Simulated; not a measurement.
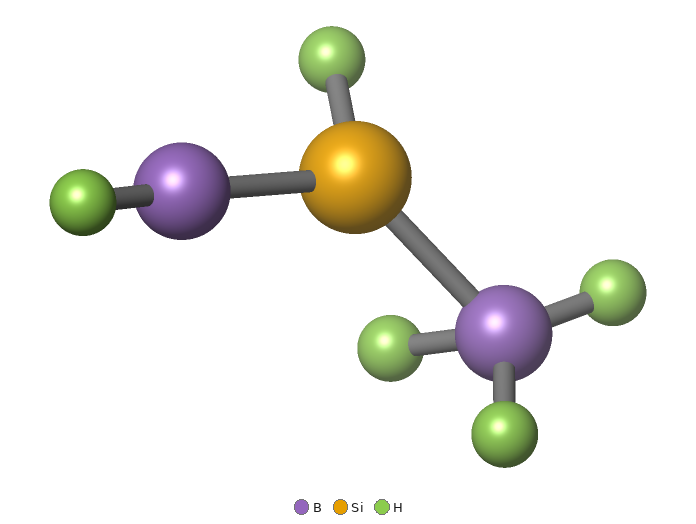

Charge 0, doublet. Computed geometry: PBE-D4/def2-SVP optimisation. No frequency run is at hand to confirm it as a minimum.

> Give the formula.

B₂H₅Si, 8 atoms: 2 boron, 5 hydrogen and 1 silicon.

> How many sets of symmetry-equivalent atoms are there?

8: 1 B, 1 Si, 1 B, 1 H, 1 H, 1 H, 1 H, 1 H.

> Give the symmetry (Schoenflies symbol).

C1.

> Count the bonded pairs by element.

4 B–H, 2 B–Si, 1 Si–H. Sticks follow a distance rule.

The calculation behind this (8 atoms in its input) took 25 s of wall time on 2 threads of Arm Neoverse V2. The host was shared with other jobs. The program was a development build.
